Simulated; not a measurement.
# LiCuB2O4 (built on the sites of a database entry of LiBO2): relaxing the cell for a phonon run

Wanted: the relaxed cell of LiCuB2O4 (built on the sites of a database entry of LiBO2).

Method: DFT LDA, scalar-relativistic, plane waves, PAW.

The structure was built from a prototype and need not be the compound's stable phase.

**1. The structure**

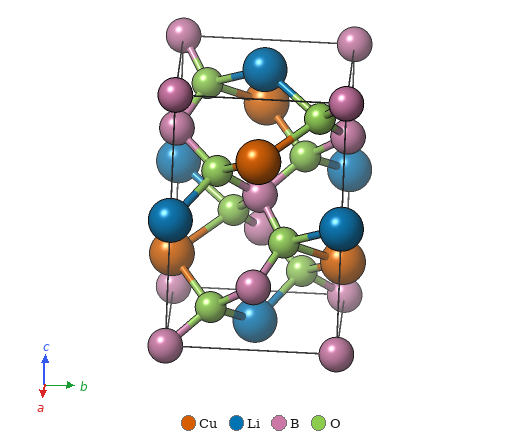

The cell as given, slightly off an axis (copper orange, lithium blue, boron pink, oxygen green). This picture shows the conventional cell, with its axes. Bonds to atoms that aren't drawn are left out. Some periodic images of atoms are drawn too.

Structure file:

```cif
data_structure
_symmetry_space_group_name_H-M 'P 1'
_symmetry_Int_Tables_number 1
_cell_length_a 4.4372
_cell_length_b 4.4372
_cell_length_c 4.4372
_cell_angle_alpha 123.341
_cell_angle_beta 123.341
_cell_angle_gamma 84.304
_cell_volume 58.34
loop_
_atom_site_label
_atom_site_type_symbol
_atom_site_fract_x
_atom_site_fract_y
_atom_site_fract_z
_atom_site_occupancy
Cu1 Cu 0.25000 0.75000 0.50000 1
Li2 Li 0.50000 0.50000 0.00000 1
B3 B 0.75000 0.25000 0.50000 1
B4 B 0.00000 0.00000 0.00000 1
O5 O 0.71559 0.62500 0.59059 1
O6 O 0.37500 0.96559 0.09059 1
O7 O 0.87500 0.28441 0.90941 1
O8 O 0.03441 0.12500 0.40941 1
```

**2. A coarse first look**

First a cheap look: the gap decides the mesh and the occupations, the pressure tells how far the cell has to move.

Input file input.yaml:

```yaml
crystal:
  lattice:
    - [-2.10563, 2.10563, 3.28962]
    - [2.10563, -2.10563, 3.28962]
    - [2.10563, 2.10563, -3.28962]
  atoms:
    - { symbol: Cu, position: [0.25, 0.75, 0.5] }
    - { symbol: Li, position: [0.5, 0.5, 0.0] }
    - { symbol: B, position: [0.75, 0.25, 0.5] }
    - { symbol: B, position: [0.0, 0.0, 0.0] }
    - { symbol: O, position: [0.7155922, 0.625, 0.5905922] }
    - { symbol: O, position: [0.375, 0.9655922, 0.0905922] }
    - { symbol: O, position: [0.875, 0.2844078, 0.9094078] }
    - { symbol: O, position: [0.0344078, 0.125, 0.4094078] }
kpoints:
  mp_grid: { grid: [6, 6, 6] }
hamiltonian:
  xc: lda
scf:
  occupations: { method: gaussian, width: 0.1 }
output:
  forces: true
  stress: true
  eigenvalues: true
```

On the command line:

```bash
dft run input.yaml --threads 8 --pin off --max-ram 14336MiB --backend cpu --events-out ev --progress --plain --runs-dir out
```

Numbers of over 12 decimals in the logs are rounded to 6 here.

Log:

```text
Engine: dft, x86_64-unknown-linux-gnu
Pseudopotentials: kind: paw
Pseudopotential: Cu, paw, valence charge 19, recommended cutoff 420 eV (normal), Cu.paw
Pseudopotential: Li, paw, valence charge 3, recommended cutoff 420 eV (normal), Li.paw
Pseudopotential: B, paw, valence charge 3, recommended cutoff 420 eV (normal), B.paw
[...]
k-point 0: bands = [... 22 lower, 10.3092, 10.4516, 10.4516, 10.7544, 13.9832, 14.8642, 19.2432, 19.2432, ... 3 higher]
  k-point 1: bands = [... 22 lower, 10.2249, 10.3307, 10.4419, 10.8298, 14.6945, 15.6636, 18.9926, 19.2112, ... 3 higher]
  k-point 2: bands = [... 22 lower, 10.2189, 10.2615, 10.4365, 10.9901, 15.9550, 17.2230, 18.4019, 18.7501, ... 3 higher]
  k-point 35: bands = [... 22 lower, 10.1523, 10.2108, 10.2108, 11.2613, 16.1717, 16.5361, 16.5361, 17.3744, ... 3 higher]
[key lines of the parts left out:]
SCF converged after 7 iterations
Free energy (F): -9283.973119 eV
Fermi energy:    12.707079 eV
P = ⅓ Tr σ = -0.7925 GPa (-7.925 kbar)
```

Run time: 0.55 s. Hardware: 8 threads of AMD EPYC 9R45, shared host; peak memory 0.47 GiB; 3.1 s of CPU time.

Numbers from this step:

| Item | Value |
| --- | --- |
| pressure | -0.7925 GPa |
| gap on the k-mesh | 2.558 eV |
| volume per atom | 7.293 Å³ |
| direct gap on mesh | 3.229 eV |

The coarse mesh shows a gap of 2.56 eV and a pressure of -0.8 GPa.

**3. Rough relaxation**

A rough relaxation comes first, because large forces or stress need no tight tolerances yet.

input.yaml: that of step 2 with these lines changed.

```diff
@@ -24 +24,6 @@
   eigenvalues: true
+relax:
+  adjacent_minimum: "off"
+  f_tol: 0.05
+  max_steps: 80
+  cell: { stress_tol: 0.5 }
```

Log:

```text
[...]
Crystal: 8 atoms, lattice volume = 58.340 Å³
Basis set: ecut = 420 eV, 1143 PW (Γ)
Bands: 34, of which v1, the nominal top of the filled ones, is band 26 counted from 1 (25 counted from 0)
Symmetry: 4 space group operations
[...]
k-points: 36 of 216 (time reversal used)
[...]
- [2.090735, 2.090735, -3.366910]
  atoms:
    - { symbol: Cu, position: [0.250000, 0.750000, 0.500000] }
    - { symbol: Li, position: [0.5, 0.5, 0] }
    - { symbol: B, position: [0.750000, 0.250000, 0.500000] }
    - { symbol: B, position: [0, 0, 0] }
    - { symbol: O, position: [0.728430, 0.623373, 0.597922] }
    - { symbol: O, position: [0.376627, 0.974548, 0.105056] }
    - { symbol: O, position: [0.869492, 0.271570, 0.894944] }
    - { symbol: O, position: [0.025452, 0.130508, 0.402078] }
[key lines of the parts left out:]
SCF converged after 6 iterations
Free energy (F): -9284.107984 eV
Fermi energy:    12.305207 eV
P = ⅓ Tr σ = 0.1007 GPa (1.007 kbar)
```

The job ended after 2.5 s (8 threads; peak memory 0.52 GiB).

The steps of the relaxation:

```
step  energy less that of the first step (eV)  largest force component (eV/Å)  pressure (GPa)  volume (Å³)
   1                                   0.0000                          1.0527           -0.79        58.34
   2                                  -0.0957                          0.5618           -0.43        58.58
   3                                  -0.1297                          0.0450            0.46        58.72
   4                                  -0.1293                          0.0206           -0.04        58.87
  5*                                  -0.1349                          0.0200            0.10        58.87
```

Relaxation steps marked * repeat the geometry before them on a plane-wave basis chosen anew for their cell, so energy and pressure can jump there.

The run keeps the 4 symmetry operations that it works with, so distortions that break them were not tested.

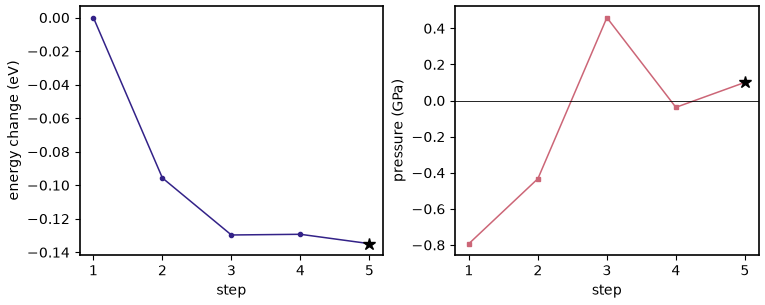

Energy and pressure along the relaxation. Stars mark steps on a basis chosen anew.

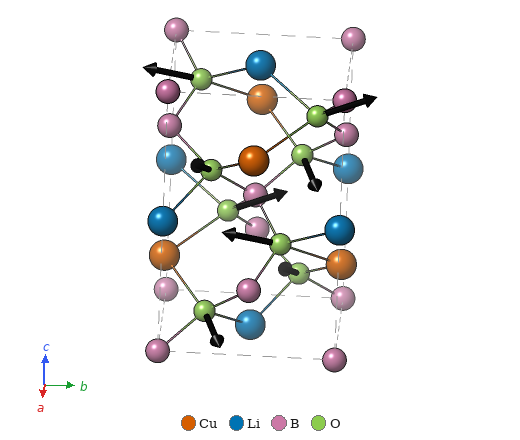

Displacements in the relaxation, exaggerated, measured against the changing cell; the longest in the cell stands for 0.05 Å. Bonds to atoms that aren't drawn are left out. Some periodic images of atoms are drawn too.

```
conventional cell, symmetrised  before  after  change
                         a (Å)   4.211  4.181  -0.7 %
                         b (Å)   4.211  4.181  -0.7 %
                         c (Å)   6.579  6.734  +2.3 %
              volume (Å³/atom)    7.29   7.36  +0.9 %
```

The atoms that moved most (Å, as changes of fractional coordinates times the final cell):

```
atom      dx      dy      dz  length
  O7  -0.046  -0.015  -0.013   0.050
  O8   0.015  -0.046   0.013   0.050
  O5  -0.015   0.046   0.013   0.050
  O6   0.046   0.015  -0.013   0.050
```

This step gave:

| Property | Result |
| --- | --- |
| pressure | 0.1007 GPa |
| gap on the k-mesh | 2.495 eV |
| volume per atom | 7.359 Å³ |
| direct gap on mesh | 3.122 eV |

In this step the volume went from 7.29 to 7.36 Å³/atom.

**4. Relaxation**

Harmonic phonons are second derivatives at a point where the forces vanish, and they are wanted at zero stress, so atoms and cell are relaxed first.

Input file input.yaml:

```yaml
crystal:
  lattice:
    - [-2.0907345017, 2.0907345017, 3.3669099796]
    - [2.0907345017, -2.0907345017, 3.3669099796]
    - [2.0907345017, 2.0907345017, -3.3669099796]
  atoms:
    - { symbol: Cu, position: [0.25, 0.75, 0.5] }
    - { symbol: Li, position: [0.5, 0.5, 0.0] }
    - { symbol: B, position: [0.75, 0.25, 0.5] }
    - { symbol: B, position: [0.0, 0.0, 0.0] }
    - { symbol: O, position: [0.7284295278, 0.6233730405, 0.5979215115] }
    - { symbol: O, position: [0.3766269595, 0.974548471, 0.1050564873] }
    - { symbol: O, position: [0.8694919837, 0.2715704722, 0.8949435127] }
    - { symbol: O, position: [0.025451529, 0.1305080163, 0.4020784885] }
kpoints:
  mp_grid: { grid: [8, 8, 8] }
hamiltonian:
  xc: lda
scf:
  occupations: { method: gaussian, width: 0.02 }
output:
  forces: true
  stress: true
  eigenvalues: true
  write_density: true
  write_potential: true
  elf: true
  volumetric_format: npy
relax:
  adjacent_minimum: "off"
  f_tol: 0.005
  max_steps: 80
  cell: { stress_tol: 0.05 }
```

Log:

```text
[...]
Crystal: 8 atoms, lattice volume = 58.869 Å³
Basis set: ecut = 420 eV, 1175 PW (Γ)
Bands: 34, of which v1, the nominal top of the filled ones, is band 26 counted from 1 (25 counted from 0)
Symmetry: 4 space group operations
[...]
k-points: 78 of 512 (time reversal used)
[...]
SCF iter   1: F=—  HF=-9284.183089 eV  |F-HF|=—  |Δ(HF+E_count)|=         —  Δρ=1.91e-2  dr2=2.08e-1  ethr=1.77e-3  ⟨swp⟩=6.6  Hψ=11000  notcnv=0
[...]
SCF iter   7: F=-9284.107773 eV  HF=-9284.107773 eV  |F-HF|=2.15e-10  |Δ(HF+E_count)|=   4.82e-9  Δρ=1.66e-6  dr2=4.56e-10  ethr=3.13e-11  ⟨swp⟩=6.8  Hψ=14916  notcnv=0
SCF 1 converged in 7 iterations: F = -9284.107773 eV  dr2 = 4.56e-10
[...]
relax step   1: F+E_penalty+E_count = -9284.10777305 eV  Δ(F+E_penalty+E_count) = +0.000e0 eV  max|allowed force component| = 2.000e-2 eV/Å  Δτ_max = 0.0000 Å  P = +0.100 GPa  Ω = 58.869 Å³  (7 SCF iters, dr2 threshold 1.00e-7 eV, accepted)
Crystal: 8 atoms, lattice volume = 58.901 Å³
[...]
SCF iter   6: F=-9284.107664 eV  HF=-9284.107664 eV  |F-HF|=0.00e0  |Δ(HF+E_count)|=  2.36e-11  Δρ=1.95e-7  dr2=8.84e-12  ethr=1.00e-12  ⟨swp⟩=4.7  Hψ=13276  notcnv=0
SCF 2 converged in 6 iterations: F = -9284.107664 eV  dr2 = 8.84e-12
relax step   2: F+E_penalty+E_count = -9284.10766414 eV  Δ(F+E_penalty+E_count) = +1.089e-4 eV  max|allowed force component| = 1.140e-2 eV/Å  Δτ_max = 0.0009 Å  P = +0.033 GPa  Ω = 58.901 Å³  energy of the carried Pulay correction = -2.410e-4 eV  (6 SCF iters, dr2 threshold 1.94e-7 eV, accepted)
Crystal: 8 atoms, lattice volume = 58.926 Å³
[...]
SCF iter   6: F=-9284.107512 eV  HF=-9284.107512 eV  |F-HF|=5.46e-12  |Δ(HF+E_count)|=  2.00e-11  Δρ=2.13e-7  dr2=9.98e-12  ethr=1.00e-12  ⟨swp⟩=4.8  Hψ=13497  notcnv=0
SCF 3 converged in 6 iterations: F = -9284.107512 eV  dr2 = 9.98e-12
relax step   3: F+E_penalty+E_count = -9284.10751151 eV  Δ(F+E_penalty+E_count) = +1.526e-4 eV  max|allowed force component| = 1.445e-3 eV/Å  Δτ_max = 0.0010 Å  P = -0.003 GPa  Ω = 58.926 Å³  energy of the carried Pulay correction = -4.366e-4 eV  (6 SCF iters, accepted)
[...]
SCF iter   1: F=—  HF=-9284.107865 eV  |F-HF|=—  |Δ(HF+E_count)|=         —  Δρ=1.29e-5  dr2=1.27e-8  ethr=1.15e-7  ⟨swp⟩=3.6  Hψ=17768  notcnv=0
eigensolver tolerance schedule: the retry pair's looser diagonalisation over-reported the residual by 4689.06 of it (diagonalisation noise at 0.21 of the residual, at the tolerance the schedule requests for it); recorded, not acted on — ethr = c·dr2/N_el stays at c = 1.0e-1
[...]
SCF iter   2: F=—  HF=-9284.107866 eV  |F-HF|=—  |Δ(HF+E_count)|=   1.25e-6  Δρ=6.01e-6  dr2=2.58e-9  ethr=2.44e-11  ⟨swp⟩=3.1  Hψ=5410  notcnv=0
[...]
SCF iter   8: F=-9284.107866 eV  HF=-9284.107866 eV  |F-HF|=1.82e-12  |Δ(HF+E_count)|=  1.82e-12  Δρ=1.58e-9  dr2=1.01e-15  ethr=1.00e-12  ⟨swp⟩=3.0  Hψ=8039  notcnv=0
SCF 4 converged in 8 iterations: F = -9284.107866 eV  dr2 = 1.01e-15
relax step   4: F+E_penalty+E_count = -9284.10786643 eV  Δ(F+E_penalty+E_count) = -3.549e-4 eV  max|allowed force component| = 1.404e-3 eV/Å  Δτ_max = 0.0000 Å  P = +0.009 GPa  Ω = 58.926 Å³  stress off target by 1.11e-2 GPa  SCF on the basis re-selected at this cell (its energy is not comparable with the rows above)  (8 SCF iters)
[...]
SCF converged after 8 iterations
Free energy (F): -9284.107866 eV
[...]
Internal energy: -9284.107866 eV  (E = F + TS)
E sigma→0 (E₀):  -9284.107866 eV
Fermi energy:    12.278661 eV
[...]
--- Forces (eV/Å), atoms counted from 1 ---
  atom   1  Cu     0.00000000    -0.00000000     0.00000000
  atom   2  Li     0.00000000    -0.00000000     0.00000000
  atom   3  B     -0.00000000     0.00000000     0.00000000
  atom   4  B      0.00000000    -0.00000000     0.00000000
  atom   5  O      0.00025650     0.00140445     0.00009180
  atom   6  O      0.00140445    -0.00025650    -0.00009180
  atom   7  O     -0.00140445     0.00025650    -0.00009180
  atom   8  O     -0.00025650    -0.00140445     0.00009180
  max |Σ_I F_I| component: 5.92e-17 eV/Å
--- Stress (GPa, compression-positive) ---
        0.011127      -0.000000       0.000000
        0.000000       0.011127       0.000000
        0.000000       0.000000       0.004163
  P = ⅓ Tr σ = 0.0088 GPa (0.088 kbar)
--- Band table (eV; the first three rows and the last of 78) ---
  k-point 0: bands = [... 22 lower, 10.0362, 10.1575, 10.1575, 10.4136, 13.5288, 14.6915, 18.9307, 18.9307, ... 4 higher]
  k-point 1: bands = [... 22 lower, 9.9825, 10.0735, 10.1542, 10.4622, 13.9451, 15.1564, 18.8111, 18.9096, ... 4 higher]
  k-point 2: bands = [... 22 lower, 9.9550, 9.9997, 10.1467, 10.5637, 14.8672, 16.2271, 18.4715, 18.8340, ... 4 higher]
  k-point 77: bands = [... 22 lower, 9.9094, 9.9780, 9.9780, 10.8946, 15.4978, 16.4999, 16.4999, 17.1900, ... 4 higher]
--- Relaxed structure (3 steps of the walk, 3 accepted, 1 SCFs on fresh bases) ---
[...]
cell:  # Å, volume = 58.9261 Å³
    - [-2.090389, 2.090389, 3.371269]
    - [2.090389, -2.090389, 3.371269]
    - [2.090389, 2.090389, -3.371269]
  atoms:
    - { symbol: Cu, position: [0.25, 0.75, 0.5] }
    - { symbol: Li, position: [0.5, 0.5, 0] }
    - { symbol: B, position: [0.75, 0.25, 0.5] }
    - { symbol: B, position: [0, 0, 0] }
    - { symbol: O, position: [0.728577, 0.623454, 0.598463] }
    - { symbol: O, position: [0.376546, 0.975009, 0.105123] }
    - { symbol: O, position: [0.869886, 0.271423, 0.894877] }
    - { symbol: O, position: [0.024991, 0.130114, 0.401537] }
```

Elapsed: 3.7 s, on 8 threads; peak memory 0.58 GiB.

Step by step:

```
step  energy less that of the first step (eV)  largest force component (eV/Å)  pressure (GPa)  volume (Å³)
   1                                   0.0000                          0.0200            0.10        58.87
   2                                   0.0001                          0.0114            0.03        58.90
   3                                   0.0003                          0.0014            0.00        58.93
  4*                                  -0.0001                          0.0014            0.01        58.93
```

Relaxation steps marked * repeat the geometry before them on a plane-wave basis chosen anew for their cell, so energy and pressure can jump there.

The run keeps the 4 symmetry operations that it works with, so distortions that break them were not tested.

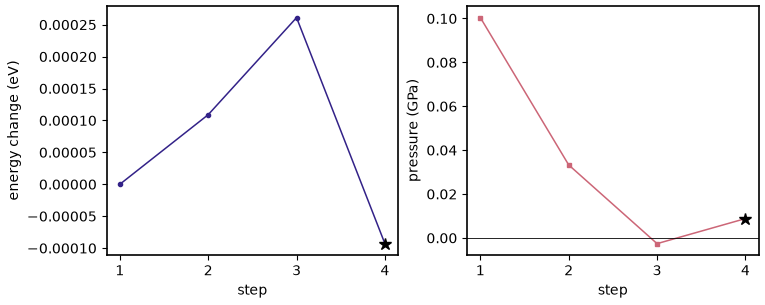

Energy and pressure along the relaxation. Stars mark steps on a basis chosen anew.

```
conventional cell, symmetrised  before  after  change
                         a (Å)   4.181  4.181  -0.0 %
                         b (Å)   4.181  4.181  -0.0 %
                         c (Å)   6.734  6.743  +0.1 %
              volume (Å³/atom)    7.36   7.37  +0.1 %
```

Final coordinates:

```cif
data_structure
_symmetry_space_group_name_H-M 'P 1'
_symmetry_Int_Tables_number 1
_cell_length_a 4.4838
_cell_length_b 4.4838
_cell_length_c 4.4838
_cell_angle_alpha 124.424
_cell_angle_beta 124.424
_cell_angle_gamma 82.495
_cell_volume 58.93
loop_
_atom_site_label
_atom_site_type_symbol
_atom_site_fract_x
_atom_site_fract_y
_atom_site_fract_z
_atom_site_occupancy
Cu1 Cu 0.25000 0.75000 0.50000 1
Li2 Li 0.50000 0.50000 0.00000 1
B3 B 0.75000 0.25000 0.50000 1
B4 B 0.00000 0.00000 0.00000 1
O5 O 0.72858 0.62345 0.59846 1
O6 O 0.37655 0.97501 0.10512 1
O7 O 0.86989 0.27142 0.89488 1
O8 O 0.02499 0.13011 0.40154 1
```

Numbers from this step:

```yaml
pressure: 0.008805 GPa
gap_on_the_k_mesh: 2.500 eV
volume_per_atom: 7.366 Å³
direct_gap_on_mesh: 3.115 eV
```

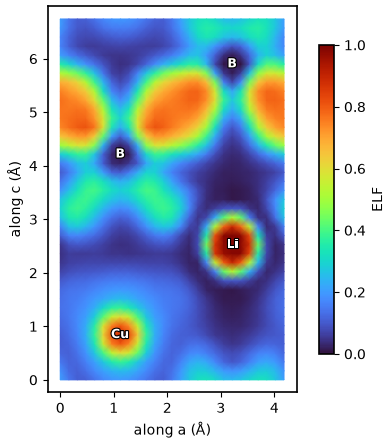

ELF in the ac plane of the conventional cell at fractional y = 0.000, with atoms of Cu and Li and B within 0.2 Å of it. It is the smooth field of the valence electrons, not physical close to the nuclei. The map starts off the cell's origin, so that atoms lie inside it.

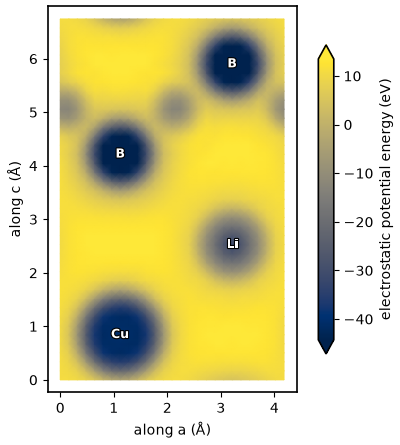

Electrostatic potential energy in the ac plane of the conventional cell at fractional y = 0.000, with atoms of Cu and Li and B within 0.2 Å of it. With pseudopotentials it is smooth inside the atoms' cores, unlike the true potential. The map starts off the cell's origin, so that atoms lie inside it.

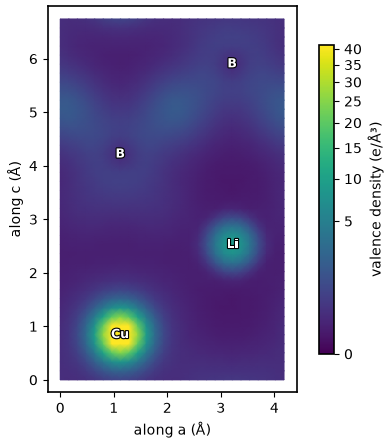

Valence density in the ac plane of the conventional cell at fractional y = 0.000, with atoms of Cu and Li and B within 0.2 Å of it. It is the smooth field of the valence electrons, not physical close to the nuclei. The map starts off the cell's origin, so that atoms lie inside it. The colour scale is stretched toward low values.

In this step the volume went from 7.36 to 7.37 Å³/atom.

**5. Tight relaxation**

Phonons need a cell at rest on their own settings, so the relaxation is repeated with tight tolerances on forces and stress on the k mesh and occupations of the first response run.

Input file input.yaml:

```yaml
crystal:
  lattice:
    - [-2.090389159, 2.090389159, 3.371268605]
    - [2.090389159, -2.090389159, 3.371268605]
    - [2.090389159, 2.090389159, -3.371268605]
  atoms:
    - { symbol: Cu, position: [0.25, 0.75, 0.5] }
    - { symbol: Li, position: [0.5, 0.5, 0.0] }
    - { symbol: B, position: [0.75, 0.25, 0.5] }
    - { symbol: B, position: [0.0, 0.0, 0.0] }
    - { symbol: O, position: [0.7285770421, 0.6234536522, 0.5984630029] }
    - { symbol: O, position: [0.3765463478, 0.9750093507, 0.1051233899] }
    - { symbol: O, position: [0.8698859607, 0.2714229579, 0.8948766101] }
    - { symbol: O, position: [0.0249906493, 0.1301140393, 0.4015369971] }
kpoints:
  mp_grid: { grid: [8, 8, 8] }
hamiltonian:
  xc: lda
scf:
  occupations: { method: fixed }
output:
  forces: true
  stress: true
  eigenvalues: true
relax:
  adjacent_minimum: "off"
  f_tol: 0.001
  max_steps: 60
  cell: { stress_tol: 0.01 }
```

Log:

```text
[...]
Crystal: 8 atoms, lattice volume = 58.926 Å³
Basis set: ecut = 420 eV, 1175 PW (Γ)
Bands: 34, of which v1, the nominal top of the filled ones, is band 26 counted from 1 (25 counted from 0)
Symmetry: 4 space group operations
[...]
k-points: 78 of 512 (time reversal used)
[...]
atoms:
    - { symbol: Cu, position: [0.25, 0.75, 0.5] }
    - { symbol: Li, position: [0.5, 0.5, 0] }
    - { symbol: B, position: [0.75, 0.25, 0.5] }
    - { symbol: B, position: [1.0408340855860843e-17, 3.577867169202162e-18, 0.0] }
    - { symbol: O, position: [0.728584, 0.623455, 0.598474] }
    - { symbol: O, position: [0.376545, 0.975019, 0.105129] }
    - { symbol: O, position: [0.869889, 0.271416, 0.894871] }
    - { symbol: O, position: [0.024981, 0.130111, 0.401526] }
[key lines of the parts left out:]
SCF converged after 5 iterations
Free energy (F): -9284.107859 eV
Fermi energy:    11.027783 eV
P = ⅓ Tr σ = 0.0048 GPa (0.048 kbar)
```

The job ended after 2.4 s (8 threads; peak memory 0.57 GiB; 17 s of CPU time).

Little changed from the start: no atom moved by 0.005 Å and no cell edge by 0.1 %.

Numbers from this step:

- pressure: 0.004843 GPa

The largest force component left is 0.91 meV/Å and the pressure is 0.005 GPa, within the tolerances set. The cell now holds 7.37 Å³/atom.

**6. Results**

- space group after relaxation (within 0.01 Å): I-4
- lattice constant a: 4.181 Å
- lattice constant b: 4.181 Å
- lattice constant c: 6.743 Å
- volume per atom: 7.37 Å³
- gap on the k-mesh: 2.50 eV

What this shows: The largest force component left is 0.91 meV/Å and the pressure is 0.005 GPa, within the tolerances set. The cell now holds 7.37 Å³/atom. The relaxation keeps the symmetry of its start, so it says nothing on stability against lower symmetry. The starting cell was built on a prototype and not taken from a measurement, so the phase need not exist.

[Logs are printed without paths, hosts, clocks, repeated set-up lines and the standing remarks that a program may print on its own settings, such as how far it seeks lower states.]

[Hosts, paths, dates, database ids (printed as entryN), source tags and the programs' standing remarks are cut or masked in the printed files.]
